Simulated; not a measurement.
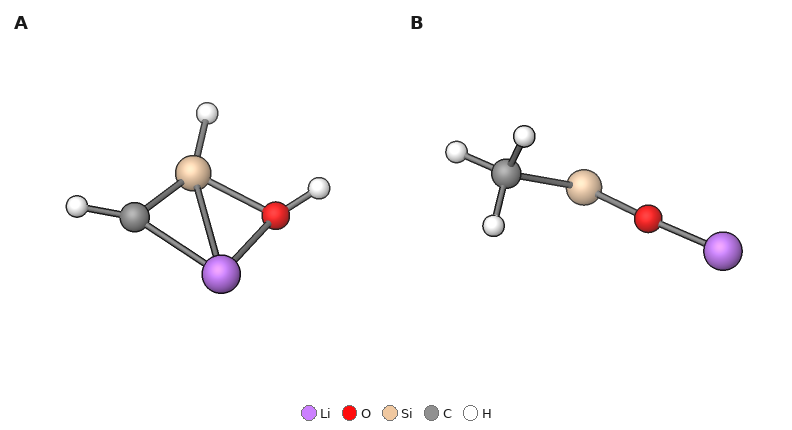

2 stationary structures of one formula. Geometries: PBE0-D4/def2-TZVP. Electronic energies: RHF-CCSD(T) (frozen core)/def2-TZVPP, without zero-point energy. No frequency run is at hand to confirm each as a minimum. Each is one conformer, not always the lowest.

Which structure is the most stable?

Answer. B is lowest (Cs); A lies 42.7 kcal/mol above it (C1).

Give E(B) − E(A) in kcal/mol at these levels too: ωB97M-V/def2-TZVPP; r2SCAN-D4/def2-TZVPP; PBE0-D4/def2-TZVP; RHF-CCSD(T) (frozen core)/def2-TZVPP; PBE0-D4/def2-TZVPP; B3LYP-D4/def2-TZVPP; PBE-D4/def2-TZVPP.

```csv
level,E(B) − E(A) (kcal/mol)
ωB97M-V/def2-TZVPP,−45.5
r2SCAN-D4/def2-TZVPP,−40.2
PBE0-D4/def2-TZVP,−43.3
RHF-CCSD(T) (frozen core)/def2-TZVPP,−42.7
PBE0-D4/def2-TZVPP,−42.8
B3LYP-D4/def2-TZVPP,−45.3
PBE-D4/def2-TZVPP,−41.3
```

Run times: 14 timed runs behind this (inputs of 7 atoms) needed 1.8 to 30 s of wall time each (median 3.9 s), on 2 threads of Arm Neoverse V1. The hosts were shared, and the program was a development build.
